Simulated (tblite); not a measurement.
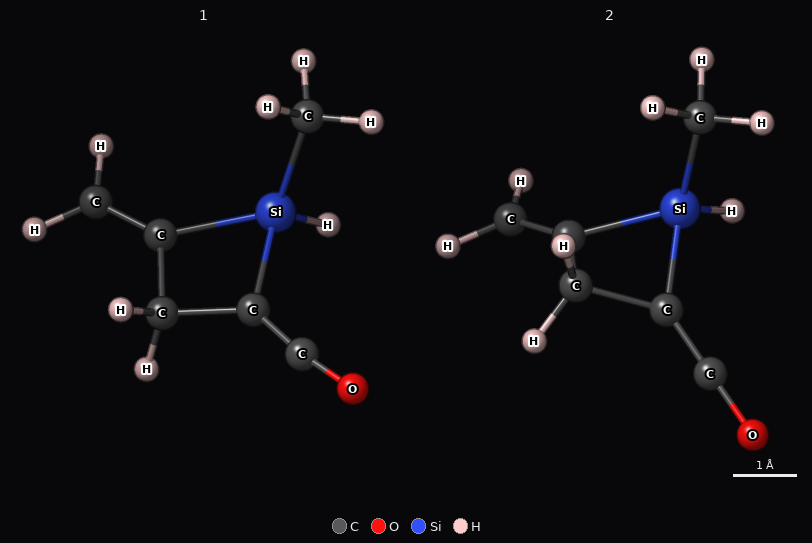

Two geometries of C6H8OSi, drawn at one scale. One is the start of a relaxation, the other its converged end. Style: ball-and-stick. Shown at a tilt.

Computed with GFN2-xTB geometry optimisation, gas phase in tblite. 

**Which of the two is the end point?**

Structure 1 is the relaxed one. An H atom moves most after the best rigid fit: 1.25 Å. Largest moves by element: H 1.25 Å, O 1.09 Å, C 0.61 Å, Si 0.09 Å. Some distances before and after: C–O 1.247 → 1.172 Å, C–Si 1.847 → 1.906 Å, C–Si 1.862 → 1.898 Å, C–H 1.116 → 1.086 Å. Among the angles between lasting bonds that change: C–C–C 137.4° → 127.7°, C–C–Si 85.8° → 94.6°, C–C–Si 138.9° → 130.3°. Groups turn about C–C by about 35°, C–C by about 35°, C–Si by about 30°. Over 103 geometry steps the energy falls by 84.7 kJ/mol. Cost: 1.2 s on 1 thread of Arm Neoverse N1, with other jobs on the host.
